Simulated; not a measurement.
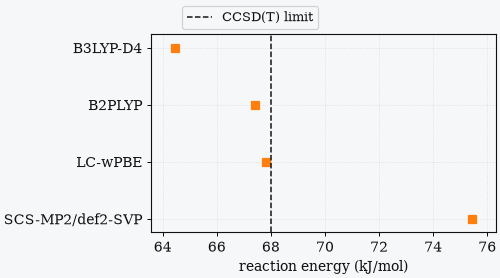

Electronic reaction energy of CH₃BrSZn (C[S][Zn][Br]) + CH₄S (CS) → C₂H₆S₂Zn (C[S][Zn][S]C) + HBr (Br) (SMILES in brackets) at several levels (functionals in def2-TZVPP unless a basis is named), isolated molecules at PBE0-D4 triple-zeta geometries, minima by their frequencies, no zero-point or thermal terms. The line is frozen-core CCSD(T) at the basis limit (MP2 extrapolated from triple and quadruple zeta, plus CCSD(T) less MP2 in a smaller set). Choice of cores on heavy atoms: Zn/Cu 3s3p. B2PLYP holds a correlation term that converges slowly with the basis, so part of the distance to the limit is basis error. No dispersion term is added to B2PLYP and LC-wPBE. The distance of SCS-MP2/def2-SVP to the limit includes basis error.

**Which level comes closest to the line (CCSD(T) limit), and which misses most?**

Closest LC-wPBE (67.8 kJ/mol), against 68.0 kJ/mol; farthest SCS-MP2/def2-SVP (75.4 kJ/mol).

**Give the values.**

```
           level  kJ/mol  less CCSD(T) limit
        B3LYP-D4    64.4                −3.6
          B2PLYP    67.4                −0.6
         LC-wPBE    67.8                −0.2
SCS-MP2/def2-SVP    75.4                 7.4
   CCSD(T) limit    68.0                 0.0
```

Caveats: no scalar relativity up to krypton; outer-core shells are correlated without core-valence functions, which makes the correlated values less sure; one conformer of each flexible molecule.
